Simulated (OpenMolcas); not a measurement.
**Single-point calculation, with input and output: GeF4**

- system: GeF4
- method: CASSCF/6-31G (OpenMolcas 26.06)

The geometry comes from this level: GFN2-xTB.

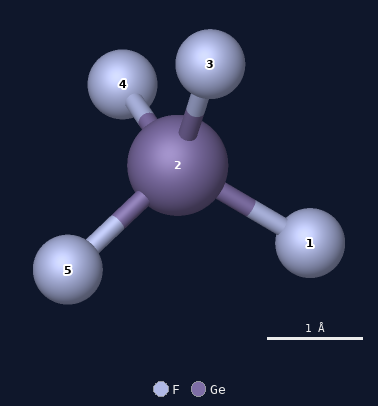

Figure 1. The structure (ball-and-stick view, seen at a tilt; atoms are numbered from 1 in the order of the input). Sticks mark near contacts. Bond lengths as drawn: F–Ge 1.67 Å.

## The input
```
&GATEWAY
Coord
coord.xyz
Basis
6-31G
Group
NoSym
&SEWARD
&RASSCF
FileOrb
$CurrDir/step1.ScfOrb
Spin
1
Nactel
4 0 0
Inactive
32
Ras2
4
OrbListing
Nothing
OrbAppear
Compact
```

## File coord.xyz
```
5

F     -0.445650     0.094790     1.609200
Ge     0.000290     0.000080     0.000400
F      1.262460    -1.085410    -0.160740
F     -1.300340    -0.518920    -0.916670
F      0.483230     1.509470    -0.532190
```

Command:
```bash
export MOLCAS_MEM=1860
pymolcas step2.input > step2.log
```

## What the program printed
```
--- Start Module: gateway ---

                                              &GATEWAY

                       available to each process: 1.9 GB of memory, 1 thread

++    Symmetry information:
      ---------------------

                    Character Table for C1

                             E
                    a        1  x, y, xy, Rz, z, xz, Ry, yz, Rx, I
--

++    Basis set information:
      ----------------------

      Basis set label: F.6-31G.........

      Electronic valence basis set:
      ------------------
      Associated Effective Charge   9.000000 au
      Associated Actual Charge      9.000000 au
      Nuclear Model: Point charge

      Shell  nPrim  nBasis  Cartesian Spherical Contaminant
         s      10       3        X
         p       4       2        X

      Basis set label: GE.6-31G.........

      Electronic valence basis set:
      ------------------
      Associated Effective Charge  32.000000 au
      Associated Actual Charge     32.000000 au
      Nuclear Model: Point charge

      Shell  nPrim  nBasis  Cartesian Spherical Contaminant
         s      22       5        X
         p      16       4        X
         d       4       2        X

      Basis set label: F.6-31G.........

      Electronic valence basis set:
      ------------------
      Associated Effective Charge   9.000000 au
      Associated Actual Charge      9.000000 au
      Nuclear Model: Point charge

      Shell  nPrim  nBasis  Cartesian Spherical Contaminant
         s      10       3        X
         p       4       2        X
--

++    Molecular structure info:
      -------------------------

                    ************************************************
                    **** Cartesian Coordinates / bohr, angstrom ****
                    ************************************************

     Center  Label                x              y              z                     x              y              z
        1      F1              -0.842156       0.179127       3.040947             -0.445650       0.094790       1.609200
        2      GE2              0.000548       0.000151       0.000756              0.000290       0.000080       0.000400
        3      F3               2.385704      -2.051128      -0.303755              1.262460      -1.085410      -0.160740
        4      F4              -2.457286      -0.980617      -1.732255             -1.300340      -0.518920      -0.916670
        5      F5               0.913172       2.852485      -1.005693              0.483230       1.509470      -0.532190

                    ***************************************
                    *    InterNuclear Distances / bohr    *
                    ***************************************

               1 F1            2 GE2           3 F3            4 F4            5 F5
    1 F1       0.000000
    2 GE2      3.159897        0.000000
    3 F3       5.155594        3.160607        0.000000
    4 F4       5.170794        3.163255        5.161508        0.000000
    5 F5       5.157841        3.159372        5.167831        5.155633        0.000000

                    *******************************************
                    *    InterNuclear Distances / angstrom    *
                    *******************************************

               1 F1            2 GE2           3 F3            4 F4            5 F5
    1 F1       0.000000
    2 GE2      1.672145        0.000000
    3 F3       2.728223        1.672521        0.000000
    4 F4       2.736266        1.673923        2.731352        0.000000
    5 F5       2.729412        1.671868        2.734699        2.728244        0.000000
--

            Nuclear Potential Energy            458.62494577 au

--- Stop Module: gateway /rc=_RC_ALL_IS_WELL_ ---

--- Start Module: seward ---

                                              &SEWARD

                       available to each process: 1.9 GB of memory, 1 thread

               SEWARD will generate:
                  Multipole Moment integrals up to order  2
                  Kinetic Energy integrals
                  Nuclear Attraction integrals (point charge)
                  One-Electron Hamiltonian integrals
                  Velocity integrals
                  Orbital angular momentum around (  0.0002   0.0001   0.0003 )
                  Velocity quadrupole around (  0.0002   0.0001   0.0003 )
                  Two-Electron Repulsion integrals

                   Integrals are discarded if absolute value <: 1.00E-14
                   Integral cutoff threshold is set to       <: 1.00E-16

            Nuclear Potential Energy            458.62494577 au

      Basis set specifications :
      Symmetry species         a
      Basis functions           65

--- Stop Module: seward /rc=_RC_ALL_IS_WELL_ ---
--- Module seward spent 1 second ---

--- Start Module: rasscf ---

                                              &RASSCF

                       available to each process: 1.9 GB of memory, 1 thread

      Header of the ONEINT file:
      --------------------------

      OrdInt status: non-squared

      Cartesian coordinates in angstrom:
      -----------------------------------------------------
      No.  Label        X            Y            Z
      -----------------------------------------------------
       1   F1        -0.44565000   0.09479000   1.60920000
       2   GE2        0.00029000   0.00008000   0.00040000
       3   F3         1.26246000  -1.08541000  -0.16074000
       4   F4        -1.30034000  -0.51892000  -0.91667000
       5   F5         0.48323000   1.50947000  -0.53219000
      -----------------------------------------------------
      Nuclear repulsion energy =  458.62494577

++    Wave function specifications:
      -----------------------------

      Number of closed shell electrons          64
      Number of electrons in active shells       4
      Max number of holes in RAS1 space          0
      Max nr of electrons in RAS3 space          0
      Number of inactive orbitals               32
      Number of active orbitals                  4
      Number of secondary orbitals              29
      Spin quantum number                      0.0
      State symmetry                             1
--

++    Orbital specifications:
      -----------------------

      Symmetry species                           1
                                                 a
      Frozen orbitals                            0
      Inactive orbitals                         32
      Active orbitals                            4
      RAS1 orbitals                              0
      RAS2 orbitals                              4
      RAS3 orbitals                              0
      Secondary orbitals                        29
      Deleted orbitals                           0
      Number of basis functions                 65
--

++    CI expansion specifications:
      ----------------------------

      Number of CSFs                            20
      Number of spin combinations               21
      Number of determinants                    36
      Number of root(s) required                 1
      Root chosen for geometry opt.              1
      CI root used                               1

      highest root included in the CI            1
      max. size of the explicit Hamiltonian     20
--

++    Optimization specifications:
      ----------------------------

      RASSCF algorithm: Conventional
      Maximum number of macro iterations       200
      Maximum number of SX iterations          100
      Threshold for RASSCF energy            1.000E-08
      Threshold for max MO rotation          1.000E-01
      Threshold for max BLB element          1.000E-04
      Level shift parameter                  5.000E-01
      Make Quasi-Newton update
--

      The MO-coefficients are taken from the file:
      step1.ScfOrb
      Title: SCF orbitals

      Total molecular charge    0.00

      ************************************************************************************************************************
      *                                            Wave function control section                                             *
      ************************************************************************************************************************

                                         RASSCF iterations: Energy and convergence statistics
                                         ----------------------------------------------------

          iter iter root      energy       change     param      element    value   shift minimum  type update hh:mm:ss
 Nr of preliminary CI iterations:   1
      Total energies have been shifted. Add                -2000.00 au
        1   1   11    1  -472.83067979    0.00E+00   4.58E-01*  23  35 1 -2.87E-03*  0.00   0.00    SX    NO    0:00:00
        2   1   14    1  -472.83952632   -8.85E-03*  2.73E-01*  23  35 1 -1.17E-02*  0.00   0.00    SX    NO    0:00:00
        3   1   13    1  -472.84975476   -1.02E-02*  1.70E-01*  34  52 1  7.77E-03*  0.00   0.00    SX    NO    0:00:00
        4   1   10    1  -472.85876359   -9.01E-03*  1.40E-01*  33  51 1  6.68E-03*  0.00   0.00    SX    NO    0:00:00
        5   1   11    1  -472.86463263   -5.87E-03* -1.57E-01*  23  35 1  5.24E-03*  0.00   1.93    QN   YES    0:00:00
        6   1   11    1  -472.86757308   -2.94E-03*  1.54E-02   23  35 1  5.95E-03*  0.00   1.03    QN   YES    0:00:00
        7   1   10    1  -472.86772659   -1.54E-04*  2.17E-02   23  35 1  1.83E-03*  0.00   2.03    QN   YES    0:00:00
        8   1   10    1  -472.86785128   -1.25E-04*  1.86E-02   23  35 1 -2.42E-03*  0.00   1.24    QN   YES    0:00:00
        9   1   10    1  -472.86793706   -8.58E-05*  2.43E-02   23  35 1 -3.40E-03*  0.00   2.50    LS   YES    0:00:00
       10   1   11    1  -472.86799192   -5.49E-05* -2.01E-02   23  35 1 -4.67E-03*  0.00   1.28    QN   YES    0:00:00
       11   1   10    1  -472.86807264   -8.07E-05* -2.32E-02   23  35 1 -2.85E-03*  0.00   2.33    LS   YES    0:00:00
       12   1    9    1  -472.86811059   -3.79E-05*  5.51E-03   27  43 1 -7.56E-04*  0.00   1.13    QN   YES    0:00:00
       13   1    9    1  -472.86812332   -1.27E-05* -1.28E-03   17  60 1 -3.53E-04*  0.00   1.11    QN   YES    0:00:00
       14   1    8    1  -472.86812467   -1.35E-06* -6.72E-04   23  35 1  1.62E-04*  0.00   1.02    QN   YES    0:00:00
       15   1    7    1  -472.86812489   -2.23E-07*  2.38E-04   17  60 1  3.93E-05   0.00   1.18    QN   YES    0:00:00
       16   1    6    1  -472.86812494   -5.05E-08*  2.32E-04   18  61 1 -4.18E-05   0.00   1.37    QN   YES    0:00:00
       17   1    7    1  -472.86812497   -2.63E-08*  2.20E-04   23  35 1 -2.41E-05   0.00   1.44    QN   YES    0:00:00
       18   1    6    1  -472.86812498   -1.23E-08*  8.32E-05   18  61 1 -1.50E-05   0.00   1.25    QN   YES    0:00:00
       19   1    5    1  -472.86812498   -3.30E-09   6.65E-05   17  60 1  5.16E-06   0.00   1.38    QN   YES    0:00:00
      Convergence after 19 iterations
       20   1    5    1  -472.86812499   -1.60E-09   6.65E-05   23  35 1  3.81E-06   0.00   1.38    QN   YES    0:00:00

      ************************************************************************************************************************
                                                      Wave function printout:
                       occupation of active orbitals, and spin coupling of open shells (u,d: Spin up or down)
      ************************************************************************************************************************

      Note: transformation to natural orbitals
      has been made, which may change the order of the CSFs.

      printout of CI-coefficients larger than  0.05 for root  1
      energy=   -2472.868125
      conf/sym  1111     Coeff  Weight
             1  2200  -0.99029 0.98068
             6  2020   0.06907 0.00477
            10  udud   0.09268 0.00859
            12  0220   0.05720 0.00327

      Natural orbitals and occupation numbers for root  1
      sym 1:   1.982670   1.978519   0.024855   0.013956

      ************************************************************************************************************************
      *                                                    Final results                                                     *
      ************************************************************************************************************************

++    Final optimization conditions:
      ------------------------------

      Average CI energy                           -2472.86812499
      RASSCF energy for state  1                  -2472.86812499
      Super-CI energy                                -0.00000000
      RASSCF energy change                           -0.00000000
      Max change in MO coefficients              -5.680E-05
      Max non-diagonal density matrix element     6.651E-05
      Maximum BLB matrix element                  3.813E-06
      (orbital pair  23,  35 in symmetry   1)
      Norm of electronic gradient            1.591E-05
--

      Final state energy(ies):
      ------------------------

::    RASSCF root number  1 Total energy:  -2472.86812499
      Von Neumann Entropy (Root   1) =  0.15651

      Mulliken population analysis for root number:  1
      -----------------------------------------------

++    Molecular charges:
      ------------------

      Mulliken charges per centre
      ---------------------------

                F1      GE2     F3      F4      F5
      Total    9.5509 29.8677  9.5153  9.5152  9.5509

      N-E     -0.5509  2.1323 -0.5153 -0.5152 -0.5509

      Total electronic charge=   68.000000

      Total            charge=   -0.000000
--

      Expectation values of various properties for root number:  1
      -----------------------------------------------------------

++    Molecular properties:
      ---------------------

      Charge (e):
                      =   -0.0000
      Dipole Moment (debye):
      Origin of the operator (angstrom)=    0.0001    0.0000    0.0001
                   X= -1.5142E-04               Y= -1.7850E-01               Z= -1.1498E-01           Total=  2.1233E-01
      Quadrupole Moment (debye*angstrom):
      Origin of the operator (angstrom)=    0.0001    0.0000    0.0001
                  XX= -3.9634E+01              XY= -8.2310E-02              XZ=  1.1119E-01              YY= -3.9960E+01
                  YZ=  1.0180E-01              ZZ= -4.0058E+01
      In traceless form (debye*angstrom)
                  XX=  3.7492E-01              XY= -1.2346E-01              XZ=  1.6679E-01              YY= -1.1419E-01
                  YZ=  1.5270E-01              ZZ= -2.6073E-01
--

      Average orbitals are written to the RASORB file
      Natural orbitals for root   1 are written to the RASORB.1 file
      Spin density orbitals for root   1 are written to the SPDORB.1 file

--- Stop Module: rasscf /rc=_RC_ALL_IS_WELL_ ---
--- Module rasscf spent 2 seconds ---

.##################.
.# Happy landing! #.
.##################.

    Timing: Wall=4.55 User=3.58 System=0.95
```

## Results in brief

| quantity | value |
| --- | --- |
| outcome | converged |
| total energy | −2472.868125 hartree |
| CASSCF energy | −2472.868125 hartree |
| basis functions | 65 |
| hardware | 1 thread of Arm Neoverse V1, 24 GiB of memory available, shared host |
| wall time | 4.8 s |
| peak memory | 0.4 GiB |

## Notes

Also noted for this run: an active orbital turned away from the chosen space.
